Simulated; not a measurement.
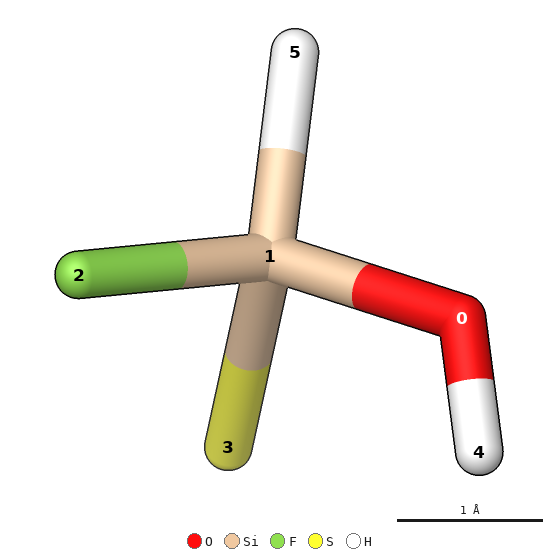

The picture shows the input geometry. Atoms are numbered from 0, in the order of the input.

Input file:

```yaml
crystal:
  periodic: [false, false, false]
  atoms:
    - {symbol: O, position_ang: [-0.201903, 0.411179, -1.237751]}
    - {symbol: Si, position_ang: [-0.177437, 0.029599, 0.341705]}
    - {symbol: F, position_ang: [0.803051, 0.959706, 1.183293]}
    - {symbol: S, position_ang: [0.582359, -1.937052, 0.591917]}
    - {symbol: H, position_ang: [0.579731, 0.224572, -1.762508]}
    - {symbol: H, position_ang: [-1.543702, 0.248097, 0.837344]}
basis:
  gaussian: {orbitals: def2-SVP}
magnetization: {spin_polarized: false, initial_magnetization: 1}
hamiltonian: {xc: {name: PBE}}
md: {timestep: 2 fs, n_steps: 30, ensemble: nve, temperature: 1000, initial_velocities: maxwell_boltzmann, seed: 344}
```

Command:

```sh
dft run in.yaml --threads 2 --pin off --events-out ev --progress --plain --max-ram 32768MiB --backend cpu
```

Result (its end):

```
mean field -23488.21411335 eV, -863.1759477824 hartree, gradient 9.0e-6 eV, S^2 0.750000; 8 other end points of the search recorded, 0 dependent functions left out
the calculation of the forces begins
reference -23488.21413894 eV, -863.1759487226 hartree; 25, 24 occupied and 49, 50 virtual orbitals, 808 factors
md step    30: t =    60.00 fs  T =   441.2 K  F+E_penalty+E_count = -23488.21411335 eV  E_kin = 0.228108 eV  conserved = -23487.98600497 eV  (226 SCF iters)
Total energy: -23488.21413894 eV, -863.1759487226 hartree
Atom 0 at    -0.181192     0.573910    -1.243361 Å, force     0.684654    -1.824447     0.080573 eV/Å
Atom 1 at    -0.184230    -0.051361     0.347385 Å, force     0.305600     2.779683    -0.237273 eV/Å
Atom 2 at     0.795155     1.052499     1.137007 Å, force    -0.010692    -1.070348    -0.019231 eV/Å
Atom 3 at     0.583903    -2.002644     0.617455 Å, force    -0.050372     0.024413    -0.090162 eV/Å
Atom 4 at     0.488453     0.022666    -1.730436 Å, force    -0.393242     0.689206    -0.049850 eV/Å
Atom 5 at    -1.492142     0.460131     0.796189 Å, force    -0.535947    -0.598506     0.315943 eV/Å
Dipole moment:     0.013815    -0.389945    -0.203107 e Å
```

Self-consistency was reached.

Cost: the calculation behind this (6 atoms in its input) took 2.2 min of wall time on 2 threads (processor not recorded). The program was a development build.
